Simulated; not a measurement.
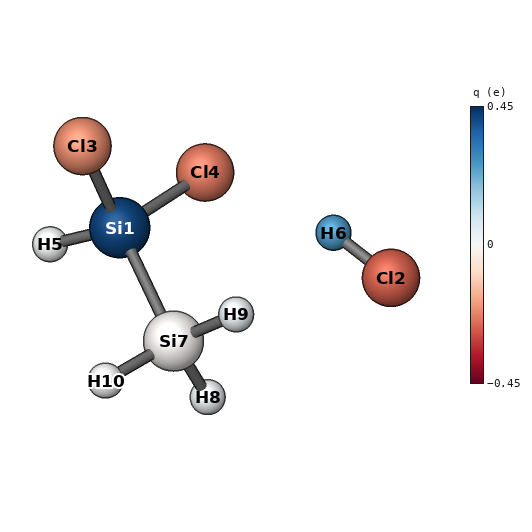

Atoms are coloured by their Mulliken charges. The geometry was computed by an optimisation with PBE0-D4/def2-TZVP. Method: RKS PBE0-D4/def2-TZVP.

Q: Which atom carries the highest charge (most positive or least negative)?

A: Si1 (0.41 e).

Q: And the lowest?

A: Cl2 (−0.26 e).

Give the Mulliken charges atom by atom.

```tsv
atom	value (e)
Si1	0.41
Cl2	−0.26
Cl3	−0.21
Cl4	−0.23
H5	0.01
H6	0.26
Si7	−0.01
H8	0.02
H9	0.03
H10	0.00
```

Mulliken values depend strongly on the basis set and can even reverse the polarity of a bond.

Timing: the PBE0-D4/def2-TZVP run behind this (10 atoms in its input) took 34 s of wall time on 8 threads of Arm Neoverse V1. The host was shared, and the program was a development build.
